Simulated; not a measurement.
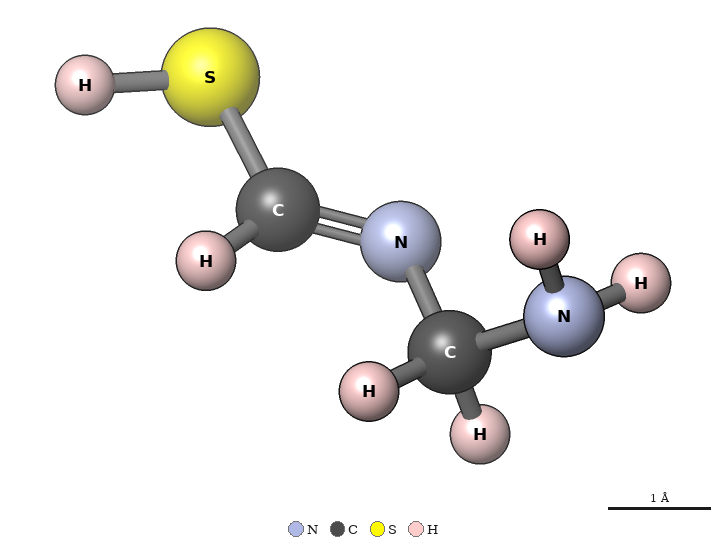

Atoms fade into the background with distance from the viewer. The geometry was computed by an optimisation with PBE0-D4/def2-TZVP. No frequency run is at hand to confirm it as a minimum. Masses are those of the most abundant isotopes; constants are for the rigid equilibrium geometry.

Question: What kind of rotor is it, and what are its rotational constants in MHz?

Answer: An asymmetric top (C1): A = 20038, B = 1515, C = 1481 MHz. Ray's parameter κ is −1.00, close to the prolate limit.

Timing: a run of the PBE0-D4/def2-TZVP relaxation behind this (11 atoms in its input) took 20 s on 4 threads of Arm Neoverse V2. The host was shared, and the program was a development build.
